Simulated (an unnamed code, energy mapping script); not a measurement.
# Spin model of MnSb in the zinc-blende structure from collinear orders

Wanted: the magnetic order of MnSb in the zinc-blende structure, its couplings and an estimate of its ordering temperature, by PBE+U (3 eV).

Main program and level: unnamed code; PBE with U = 3 eV on Mn d, ortho-atomic projectors; plane waves, U on orthogonalised atomic orbitals unless named otherwise, collinear spin, no spin–orbit coupling.

**1. The structure**

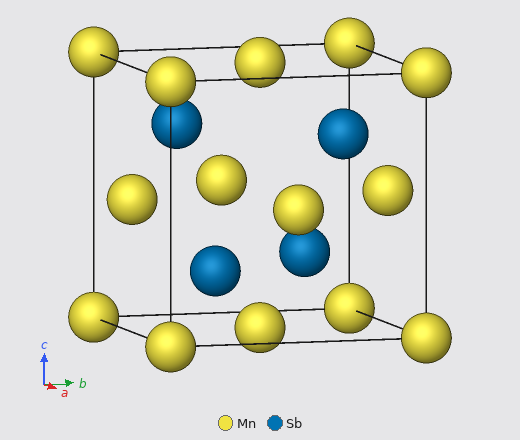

Start, viewed slightly off an axis; manganese yellow, antimony blue. This picture shows the conventional cell, with its axes. Some periodic images of atoms are drawn too.

As a file:

```cif
data_structure
_symmetry_space_group_name_H-M 'F-43m'
_symmetry_Int_Tables_number 216
_cell_length_a 6.2793
_cell_length_b 6.2793
_cell_length_c 6.2793
_cell_angle_alpha 90.000
_cell_angle_beta 90.000
_cell_angle_gamma 90.000
_cell_volume 247.59
loop_
_atom_site_label
_atom_site_type_symbol
_atom_site_symmetry_multiplicity
_atom_site_Wyckoff_symbol
_atom_site_fract_x
_atom_site_fract_y
_atom_site_fract_z
_atom_site_occupancy
Mn1 Mn 4 a 0.00000 0.00000 0.00000 1
Sb1 Sb 4 d 0.25000 0.25000 0.75000 1
```

This cell was built for the study (zincblende prototype, lattice guessed from radii), not taken from an experiment; the compound need not form in this structure.

The cell was relaxed beforehand in the unnamed code under PBEsol with U = 4 eV on Mn d, ortho-atomic projectors, from parallel moments.

A Hubbard U penalises fractional filling of the shell. It raises the cost of virtual hops to the neighbours, so couplings that rest on such hops usually weaken.

**2. A run to fix the orbital filling**

A corrected shell can settle in several orbital fillings. One parallel run, with an occupation width a fifth wider than the orders use, therefore is to supply the occupation matrices. All orders start from them.

The input, input.yaml:

```yaml
crystal:
  lattice:
    - [0.0, 3.139640117, 3.139640117]
    - [3.139640117, 0.0, 3.139640117]
    - [3.139640117, 3.139640117, 0.0]
  atoms:
    - { symbol: Mn, position: [0.0, 0.0, 0.0], spin: 3.5 }
    - { symbol: Sb, position: [0.25, 0.25, 0.25] }
magnetization:
  spin_polarized: true
kpoints:
  mp_grid: { grid: [11, 11, 11] }
hamiltonian:
  xc: pbe
  hubbard:
    sites: [{ species: Mn, l: d, u_eff: 3.0 }]
    projectors: ortho-atomic
scf:
  occupations: { method: fermi_dirac, width: 0.12 }
output:
  eigenvalues: true
```

On the command line:

```bash
$ dft run input.yaml --threads 4 --pin off --max-ram 8192MiB --backend cpu --events-out ev --progress --plain --runs-dir out
```

Numbers of over 12 decimals in the logs are rounded to 6 here.

Output:

```text
Engine: dft, aarch64-unknown-linux-gnu
Pseudopotentials: kind: paw
Pseudopotential: Mn, paw, valence charge 15, recommended cutoff 420 eV (normal), Mn.paw
Pseudopotential: Sb, paw, valence charge 15, recommended cutoff 420 eV (normal), Sb.paw
Functional definition: PBE
  parameter kappa = 0.804
  parameter beta = 0.066725
  exchange = pbe_x(kappa = kappa, mu = beta*pi^2/3)
  correlation = pbe_c(beta = beta)
Crystal: 2 atoms, lattice volume = 61.897 Å³
Basis set: ecut = 420 eV, 1243 PW (Γ)
Bands: 21, of which v1, the nominal top of the filled ones, is band 15 counted from 1 (14 counted from 0)
Symmetry: 24 space group operations
Space group: F-43m (ITA 216), of the structure as read, at distance tolerance 4.0e-5 Å
Magnetic group: BNS 216.74 (UNI 1576), of the structure as read, at distance tolerance 4.0e-5 Å
k-points: 56 of 1331 (time reversal used)
Non-local potential: Mn, projectors of the file, l = 0: 3, l = 1: 2, l = 2: 3, l = 3: 1
Non-local potential: Sb, projectors of the file, l = 0: 2, l = 1: 2, l = 2: 2, l = 3: 2
PAW form: soft (Blöchl's): semilocal exchange-correlation on the pseudo side does not see the compensation charge
PAW one-centre angular grid: Mn, 590 points (default); XC on 64 Gauss nodes
PAW one-centre angular grid: Sb, 590 points (default); XC on 64 Gauss nodes
Initial density: superposition of atomic densities (chi_scale 0.1, normalization cell)
Starting moments: Σ|m| = 3.5 μB on 1 of 2 sites
Initial wavefunctions: pseudopotential atomic-orbital guess
Functional: x = pbe(κ = 0.804, μ = 0.219515), c = pbe(β = 0.066725)
iter 1 solved again at ethr=2.03e-3 eV; its pass at ethr=3.10e-3 eV (dr2=6.09e-1 eV) is discarded
SCF iter   1: F=—  HF=-10380.858551 eV  |F-HF|=—  |Δ(HF+E_count)|=         —  Δρ=5.02e-2 (↑5.02e-2 ↓2.93e-2)  dr2=6.10e-1  dr2_m=8.13e-1  M=4.002 μB ∫|m|=4.524 μB  β_m=1.00  ethr=2.03e-3  ⟨swp⟩=1.0  Hψ=13664  notcnv=0
preconditioner: auto → Kerker (q_TF=auto, 2.418 Å⁻¹)  [metal: Δε(μ)=0.043 eV  Ē_g=7.473 eV  σ=0.120 eV  W_gap=0.09  n_scr=14 (ndim 8)  ℏωp=16.3 eV  f_vac=0.023  D(μ)=0.84/eV (n_scr^D=0)]
spin=Collinear: Kerker preconditioning applied to the charge; magnetization (m = ρ↑ − ρ↓) channel mixes plain (no charge-response kernel on spin).
SCF iter   2: F=—  HF=-10381.002345 eV  |F-HF|=—  |Δ(HF+E_count)|=   1.44e-1  Δρ=1.07e-2 (↑9.80e-3 ↓1.07e-2)  dr2=1.58e-1  dr2_m=2.74e-2  M=4.002 μB ∫|m|=4.826 μB  β_m=1.00  ethr=2.03e-3  ⟨swp⟩=2.3  Hψ=3639  notcnv=0
SCF iter   3: F=—  HF=-10381.237964 eV  |F-HF|=—  |Δ(HF+E_count)|=   2.36e-1  Δρ=6.43e-3 (↑6.00e-3 ↓6.43e-3)  dr2=1.04e-1  dr2_m=2.95e-3  M=4.002 μB ∫|m|=4.919 μB  β_m=1.00  ethr=5.28e-4  ⟨swp⟩=1.5  Hψ=2904  notcnv=0
[...]
SCF iter   9: F=—  HF=-10381.551576 eV  |F-HF|=—  |Δ(HF+E_count)|=   1.33e-2  Δρ=1.29e-3 (↑1.29e-3 ↓1.49e-4)  dr2=5.78e-4  dr2_m=2.62e-4  M=4.003 μB ∫|m|=5.040 μB  β_m=0.60  ethr=4.27e-7  ⟨swp⟩=2.5  Hψ=4187  notcnv=0
SCF iter  10: F=—  HF=-10381.551436 eV  |F-HF|=—  |Δ(HF+E_count)|=   1.40e-4  Δρ=3.55e-4 (↑2.21e-4 ↓3.55e-4)  dr2=5.02e-5  dr2_m=4.38e-5  M=4.003 μB ∫|m|=5.044 μB  β_m=0.78  ethr=4.27e-7  ⟨swp⟩=2.0  Hψ=4465  notcnv=0
SCF iter  11: F=—  HF=-10381.551467 eV  |F-HF|=—  |Δ(HF+E_count)|=   3.16e-5  Δρ=4.74e-5 (↑2.69e-5 ↓4.74e-5)  dr2=5.49e-6  dr2_m=3.29e-7  M=4.003 μB ∫|m|=5.045 μB  β_m=0.89  ethr=1.67e-7  ⟨swp⟩=2.0  Hψ=2787  notcnv=0
SCF iter  12: F=—  HF=-10381.551469 eV  |F-HF|=—  |Δ(HF+E_count)|=   1.98e-6  Δρ=1.49e-5 (↑1.27e-5 ↓1.49e-5)  dr2=9.49e-7  dr2_m=1.15e-8  M=4.003 μB ∫|m|=5.045 μB  β_m=0.95  ethr=1.83e-8  ⟨swp⟩=2.0  Hψ=2875  notcnv=0
SCF iter  13: F=—  HF=-10381.551470 eV  |F-HF|=—  |Δ(HF+E_count)|=   9.26e-7  Δρ=6.07e-6 (↑5.23e-6 ↓6.07e-6)  dr2=1.72e-7  dr2_m=1.05e-9  M=4.003 μB ∫|m|=5.045 μB  β_m=0.97  ethr=3.16e-9  ⟨swp⟩=2.0  Hψ=2837  notcnv=0
SCF iter  14: F=-10381.551470 eV  HF=-10381.551470 eV  |F-HF|=1.22e-8  |Δ(HF+E_count)|=   1.62e-7  Δρ=3.86e-6 (↑3.86e-6 ↓3.13e-6)  dr2=3.22e-8  dr2_m=1.64e-10  M=4.003 μB ∫|m|=5.045 μB  ethr=3.33e-10  ⟨swp⟩=3.6  Hψ=6488  notcnv=0
SCF 1 converged in 14 iterations: F = -10381.551470 eV  dr2 = 3.22e-8
[...]
SCF converged after 14 iterations
Magnetization: 4.0031 μB (17.0015 up, 12.9985 down)
Absolute magnetization: 5.0499 μB (∫|ρ↑−ρ↓|, with the PAW one-centre terms)
Spin contamination: 0.5113 ħ² per cell (⟨S²⟩ above its minimum at these occupations)
Per-site moments (μB) at R_I (Å): [(4.253904, 1.121591), (-0.281839, 1.121591)]
Free energy (F): -10381.551470 eV
Harris-Foulkes:  -10381.551470 eV  (|F-HF|=1.22e-8)
Internal energy: -10381.513080 eV  (E = F + TS)
E sigma→0 (E₀):  -10381.532275 eV
Entropy (-TS):   -0.038391 eV (-19.195 meV/atom)
Fermi energy:    6.787014 eV
--- Per-component energies (eV) ---
  E_band       = -574.048148
  E_kinetic    = 503.814374
  E_local      = -4534.721599  (includes V_loc(G=0)·N_el)
  E_nonlocal   = 613.399580
  E_hartree    = 1944.434493
  E_xc         = -248.309798
  E_vxc        = -236.598362  (∫ρ·V_xc dr)
  E_hubbard    = 0.718103  (on-site DFT+U / exact-exchange correction)
  E_vhub       = -6.607260  (the Hubbard potential's part of the band-sum identity)
  E_paw        = -5881.422027  (= ΣΔE_a)
  E_vpaw       = -802.210340  (= ΣTr[D̂ρ^β])
  E_aug_tail   = -0.000011  (compensation charges beyond the density's cutoff)
  E_ewald      = -2779.426196
  E_smearing   = -0.038391  (= −TS)
  E_closure    = 0.000000  (closes the sum)
  Σ components = -10381.551470   (vs F -10381.551470, Δ=0.00e0)
--- Band table (eV; the first three rows and the last of 112) ---
  k-point 0 ↑: bands = [... 11 lower, 1.9193, 1.9193, 2.2552, 2.2552, 8.9696, 8.9696, 8.9696, 9.8273, ... 2 higher]
  k-point 1 ↑: bands = [... 11 lower, 1.9310, 1.9310, 2.2534, 2.2534, 8.0167, 8.8293, 8.8293, 10.3886, ... 2 higher]
  k-point 2 ↑: bands = [... 11 lower, 1.9586, 1.9586, 2.2536, 2.2536, 6.6680, 8.5112, 8.5112, 10.5751, ... 2 higher]
  k-point 55 ↓: bands = [... 11 lower, 4.6006, 5.4556, 8.1948, 8.7037, 9.0912, 9.2220, 9.6951, 12.8337, ... 2 higher]
Occupation matrices written to <dir>
```

The job ended after 6.1 s (4 threads of Arm Neoverse V1, shared host; peak memory 0.48 GiB).

In the SCF lines HF is the Harris–Foulkes energy and dr2 the Hartree energy of the density residual, in eV; the loop may stop once dr2 is under the threshold and the program's other checks hold. Hψ counts applications of the Hamiltonian.

Numbers from this step:

| Quantity | Value |
| --- | --- |
| final state | ferromagnetic |
| electrons in the corrected shells | 5.362 e |
| largest moment | 4.254 μB |

**3. Run 1 (parallel; cell A, 4 atoms)**

The parallel order is the zero of energy for this cell and mesh.

The input, input.yaml:

```yaml
crystal:
  lattice:
    - [0.0, -3.139640117, -3.139640117]
    - [-3.139640117, 0.0, -3.139640117]
    - [3.139640117, 3.139640117, -6.279280234]
  atoms:
    - { symbol: Mn, position: [0.5, 0.5, 0.5], spin: 3.5 }
    - { symbol: Mn, position: [0.0, 0.0, 0.0], spin: 3.5 }
    - { symbol: Sb, position: [0.125, 0.125, 0.625] }
    - { symbol: Sb, position: [0.625, 0.625, 0.125] }
magnetization:
  spin_polarized: true
kpoints:
  mp_grid: { grid: [11, 11, 11] }
hamiltonian:
  xc: pbe
  hubbard:
    sites:
      - { species: Mn, l: d, u_eff: 3.0 }
      - { site: 0, l: d, u_eff: 3.0, starting_ns: [{ spin: up, occupation_matrix: mn1_major }, { spin: down, occupation_matrix: mn1_minor }] }
      - { site: 1, l: d, u_eff: 3.0, starting_ns: [{ spin: up, occupation_matrix: mn1_major }, { spin: down, occupation_matrix: mn1_minor }] }
    projectors: ortho-atomic
    occupation_matrices:
      mn1_major:
        matrix:
          - [0.993, 0.0, 0.0, 0.0, 0.0]
          - [0.0, 0.977, 0.0, 0.0, 0.0]
          - [0.0, 0.0, 0.977, 0.0, 0.0]
          - [0.0, 0.0, 0.0, 0.993, 0.0]
          - [0.0, 0.0, 0.0, 0.0, 0.977]
      mn1_minor:
        matrix:
          - [0.035, 0.0, 0.0, 0.0, 0.0]
          - [0.0, 0.125, 0.0, 0.0, 0.0]
          - [0.0, 0.0, 0.125, 0.0, 0.0]
          - [0.0, 0.0, 0.0, 0.035, 0.0]
          - [0.0, 0.0, 0.0, 0.0, 0.125]
scf:
  occupations: { method: fermi_dirac, width: 0.1 }
output:
  eigenvalues: true
```

Output:

```text
[...]
Crystal: 4 atoms, lattice volume = 123.794 Å³
Basis set: ecut = 420 eV, 2437 PW (Γ)
Bands: 41, of which v1, the nominal top of the filled ones, is band 30 counted from 1 (29 counted from 0)
Symmetry: 12 space group operations
[...]
k-points: 146 of 1331 (time reversal used)
[...]
Starting moments: Σ|m| = 7 μB on 2 of 4 sites
[...]
SCF iter  14: F=-20763.091172 eV  HF=-20763.091172 eV  |F-HF|=3.25e-9  |Δ(HF+E_count)|=   2.28e-7  Δρ=3.28e-6 (↑3.28e-6 ↓2.62e-6)  dr2=3.45e-8  dr2_m=2.21e-10  M=8.002 μB ∫|m|=10.093 μB  ethr=1.67e-10  ⟨swp⟩=8.4  Hψ=37770  notcnv=0
SCF 1 converged in 14 iterations: F = -20763.091172 eV  dr2 = 3.45e-8
[...]
SCF converged after 14 iterations
Magnetization: 8.0018 μB (34.0009 up, 25.9991 down)
Absolute magnetization: 10.1026 μB (∫|ρ↑−ρ↓|, with the PAW one-centre terms)
[...]
Per-site moments (μB) at R_I (Å): [(4.253498, 1.121591), (4.253498, 1.121591), (-0.282727, 1.121591), (-0.282727, 1.121591)]
Free energy (F): -20763.091172 eV
[...]
Internal energy: -20763.038725 eV  (E = F + TS)
E sigma→0 (E₀):  -20763.064949 eV
Entropy (-TS):   -0.052447 eV (-13.112 meV/atom)
Fermi energy:    6.785241 eV
[...]
--- Specified on-site occupations, and those of the state reported ---
  electrons in the specified blocks: 10.7240 specified, 10.7250 found
  site 0 (l=d) ↓: largest change of an orbital's occupation 0.0004; electrons 0.4450 specified, 0.4464 found; spectral distance 0.0007
[...]
site 0 (l=d) ↑: largest change of an orbital's occupation 0.0004; electrons 4.9170 specified, 4.9161 found; spectral distance 0.0006
[...]
--- Band table (eV; the first three rows and the last of 292) ---
  k-point 0 ↑: bands = [... 26 lower, 2.2554, 2.3242, 2.3242, 2.6761, 3.1492, 7.7389, 7.7389, 8.9701, ... 7 higher]
  k-point 1 ↑: bands = [... 26 lower, 2.2549, 2.3206, 2.3206, 2.5405, 3.3531, 7.7577, 7.7577, 8.6305, ... 7 higher]
  k-point 2 ↑: bands = [... 26 lower, 2.2537, 2.3107, 2.3107, 2.3451, 3.7497, 7.8133, 7.8133, 8.0171, ... 7 higher]
  k-point 145 ↓: bands = [... 26 lower, 8.2271, 8.3981, 8.8213, 8.8462, 8.9111, 9.0292, 9.3412, 9.4111, ... 7 higher]
Occupation matrices written to <dir>
```

It took 63 s on 4 threads; peak memory 1.3 GiB.

Spin moment in the sphere by atom:

```
atom  spin moment in the sphere (μB)
 Mn1                            4.25
 Mn2                            4.25
 Sb3                           -0.28
 Sb4                           -0.28
```

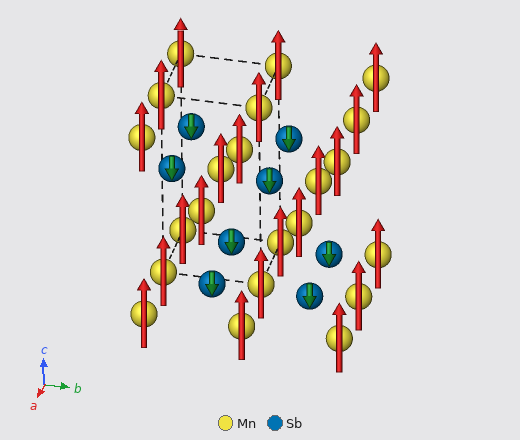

Spin moment in the sphere as arrows, the longest 4.25 μB. Up and down stand for the sign. Arrows give size and sign along the axis of quantisation, drawn up and down the page. Each arrow also spans its atom, so small moments look longer than they are. The two directions have two colours. 2×2×1 cells are drawn. Some periodic images of atoms are drawn too.

The run ends ferromagnetic.

**4. Compensated +− start in cell A (4 atoms)**

This order reverses 6 of the 12 neighbours at 4.44 Å and 6 of the 6 neighbours at 6.28 Å, counted for an average magnetic atom.

input.yaml: that of step 3 with these lines changed.

```diff
@@ -7,3 +7,3 @@
     - { symbol: Mn, position: [0.5, 0.5, 0.5], spin: 3.5 }
-    - { symbol: Mn, position: [0.0, 0.0, 0.0], spin: 3.5 }
+    - { symbol: Mn, position: [0.0, 0.0, 0.0], spin: -3.5 }
     - { symbol: Sb, position: [0.125, 0.125, 0.625] }
@@ -20,3 +20,3 @@
       - { site: 0, l: d, u_eff: 3.0, starting_ns: [{ spin: up, occupation_matrix: mn1_major }, { spin: down, occupation_matrix: mn1_minor }] }
-      - { site: 1, l: d, u_eff: 3.0, starting_ns: [{ spin: up, occupation_matrix: mn1_major }, { spin: down, occupation_matrix: mn1_minor }] }
+      - { site: 1, l: d, u_eff: 3.0, starting_ns: [{ spin: up, occupation_matrix: mn1_minor }, { spin: down, occupation_matrix: mn1_major }] }
     projectors: ortho-atomic
```

Output:

```text
[...]
Crystal: 4 atoms, lattice volume = 123.794 Å³
Basis set: ecut = 420 eV, 2437 PW (Γ)
Bands: 41, of which v1, the nominal top of the filled ones, is band 30 counted from 1 (29 counted from 0)
Symmetry: 6 space group operations
[...]
k-points: 146 of 1331 (time reversal used)
[...]
Starting moments: Σ|m| = 7 μB on 2 of 4 sites
Starting magnetic order: antiferromagnet; a translation exchanges its spin sublattices: spin-degenerate at every k-point
[...]
SCF iter  14: F=-20762.740897 eV  HF=-20762.740897 eV  |F-HF|=2.19e-8  |Δ(HF+E_count)|=   3.24e-7  Δρ=3.60e-6 (↑3.60e-6 ↓3.60e-6)  dr2=6.33e-8  dr2_m=2.44e-10  M=0.000 μB ∫|m|=9.792 μB  ethr=1.67e-10  ⟨swp⟩=7.2  Hψ=19672  notcnv=0
SCF 1 converged in 14 iterations: F = -20762.740897 eV  dr2 = 6.33e-8
[...]
SCF converged after 14 iterations
Magnetization: 0.0000 μB (30.0000 up, 30.0000 down)
Absolute magnetization: 9.8014 μB (∫|ρ↑−ρ↓|, with the PAW one-centre terms)
[...]
Per-site moments (μB) at R_I (Å): [(4.268032, 1.121591), (-4.268032, 1.121591), (-0.171968, 1.121591), (0.171968, 1.121591)]
Free energy (F): -20762.740897 eV
[...]
Internal energy: -20762.631006 eV  (E = F + TS)
E sigma→0 (E₀):  -20762.685951 eV
Entropy (-TS):   -0.109891 eV (-27.473 meV/atom)
Fermi energy:    6.707476 eV
[...]
--- Specified on-site occupations, and those of the state reported ---
  electrons in the specified blocks: 10.7240 specified, 10.7003 found
[...]
--- Band table (eV; the first three rows and the last of 292) ---
  k-point 0 ↑: bands = [... 26 lower, 6.1659, 6.1659, 7.0779, 7.9983, 7.9983, 9.2061, 9.2061, 9.8927, ... 7 higher]
  k-point 1 ↑: bands = [... 26 lower, 6.1644, 6.1644, 7.0078, 8.0015, 8.0015, 9.2088, 9.2088, 9.7848, ... 7 higher]
  k-point 2 ↑: bands = [... 26 lower, 6.1602, 6.1602, 6.8071, 8.0101, 8.0101, 9.2161, 9.2161, 9.6052, ... 7 higher]
  k-point 145 ↓: bands = [... 26 lower, 3.9809, 4.7854, 5.5053, 6.2229, 6.3066, 8.4328, 8.8150, 9.1103, ... 7 higher]
Occupation matrices written to <dir>
```

Run time: 32 s. Hardware: 4 threads; peak memory 1.2 GiB.

Spin moment in the sphere by atom:

| atom | spin moment in the sphere (μB) |
| --- | --- |
| Mn1 | 4.27 |
| Mn2 | -4.27 |
| Sb3 | -0.17 |
| Sb4 | 0.17 |

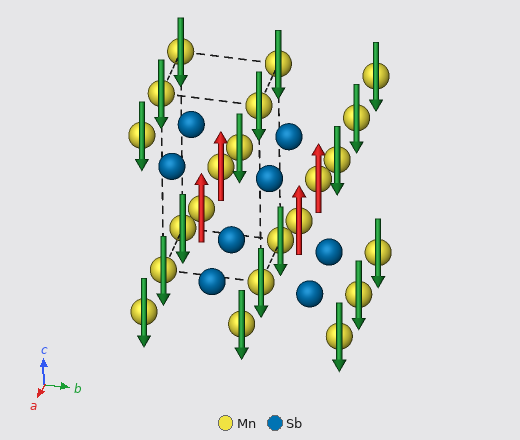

Spin moment in the sphere as arrows, the longest 4.27 μB. Up and down stand for the sign. Arrows give size and sign along the axis of quantisation, drawn up and down the page. The two directions have two colours. 2×2×1 cells are drawn. Some periodic images of atoms are drawn too.

The run ends antiferromagnetic, 189.50 meV a magnetic atom above the parallel order of its cell (energies taken at zero occupation width, not the printed F).

**5. Order 3: parallel, cell B of 4 atoms**

A new cell needs its own zero of energy.

This run holds the same structure in another cell (c 7.691 → 6.279 Å, α 73.2 → 90.0°, β 73.2 → 90.0°, γ 60.0 → 90.0°).

The input, input.yaml:

```yaml
crystal:
  lattice:
    - [0.0, -3.139640117, -3.139640117]
    - [0.0, 3.139640117, -3.139640117]
    - [6.279280234, 0.0, 0.0]
  atoms:
    - { symbol: Mn, position: [0.5, 0.5, 0.5], spin: 3.5 }
    - { symbol: Mn, position: [0.0, 0.0, 0.0], spin: 3.5 }
    - { symbol: Sb, position: [0.0, 0.5, 0.75] }
    - { symbol: Sb, position: [0.5, 0.0, 0.25] }
magnetization:
  spin_polarized: true
kpoints:
  mp_grid: { grid: [9, 9, 7] }
hamiltonian:
  xc: pbe
  hubbard:
    sites:
      - { species: Mn, l: d, u_eff: 3.0 }
      - { site: 0, l: d, u_eff: 3.0, starting_ns: [{ spin: up, occupation_matrix: mn1_major }, { spin: down, occupation_matrix: mn1_minor }] }
      - { site: 1, l: d, u_eff: 3.0, starting_ns: [{ spin: up, occupation_matrix: mn1_major }, { spin: down, occupation_matrix: mn1_minor }] }
    projectors: ortho-atomic
    occupation_matrices:
      mn1_major:
        matrix:
          - [0.993, 0.0, 0.0, 0.0, 0.0]
          - [0.0, 0.977, 0.0, 0.0, 0.0]
          - [0.0, 0.0, 0.977, 0.0, 0.0]
          - [0.0, 0.0, 0.0, 0.993, 0.0]
          - [0.0, 0.0, 0.0, 0.0, 0.977]
      mn1_minor:
        matrix:
          - [0.035, 0.0, 0.0, 0.0, 0.0]
          - [0.0, 0.125, 0.0, 0.0, 0.0]
          - [0.0, 0.0, 0.125, 0.0, 0.0]
          - [0.0, 0.0, 0.0, 0.035, 0.0]
          - [0.0, 0.0, 0.0, 0.0, 0.125]
scf:
  occupations: { method: fermi_dirac, width: 0.1 }
output:
  eigenvalues: true
```

Output:

```text
[...]
Crystal: 4 atoms, lattice volume = 123.794 Å³
Basis set: ecut = 420 eV, 2477 PW (Γ)
Bands: 41, of which v1, the nominal top of the filled ones, is band 30 counted from 1 (29 counted from 0)
Symmetry: 16 space group operations
[...]
k-points: 60 of 567 (time reversal used)
[...]
Starting moments: Σ|m| = 7 μB on 2 of 4 sites
[...]
k-point 0 ↑: bands = [... 26 lower, 2.2855, 2.2855, 2.3199, 2.7060, 3.8026, 6.1157, 6.1157, 8.9701, ... 7 higher]
  k-point 1 ↑: bands = [... 26 lower, 2.2614, 2.2614, 2.3167, 2.5588, 4.1246, 6.2164, 6.2164, 8.3254, ... 7 higher]
  k-point 2 ↑: bands = [... 26 lower, 2.2342, 2.2678, 2.3078, 2.3614, 4.8123, 6.5062, 6.5062, 7.4213, ... 7 higher]
  k-point 59 ↓: bands = [... 26 lower, 8.1990, 8.2075, 8.7005, 8.7119, 9.0752, 9.1030, 9.2203, 9.2373, ... 7 higher]
Occupation matrices written to <dir>
[key lines of the parts left out:]
SCF converged after 14 iterations
Magnetization: 8.0017 μB (34.0009 up, 25.9991 down)
Free energy (F): -20763.091627 eV
Fermi energy:    6.788975 eV
```

Wall time 25 s (4 threads); peak memory 0.75 GiB; 95 s of CPU time.

The run ends ferromagnetic. For each magnetic atom its energy differs from the parallel run of the first cell by -0.59 meV, an error that one common reference would have brought in.

(Continued in part 2 of 2.)

[Logs and program files are shortened in this print: banners, set-up blocks, solver, clock and traceback lines can be left out without a mark of their own.]

[Logs are printed without paths, hosts, clocks, repeated set-up lines and the standing remarks that a program may print on its own settings, such as how far it seeks lower states.]

[Hosts, paths, dates, database ids (printed as entryN), source tags and the programs' standing remarks are cut or masked in the printed files.]

[Where a cell is said to come from a database of computed structures, the database is the Materials Project.]
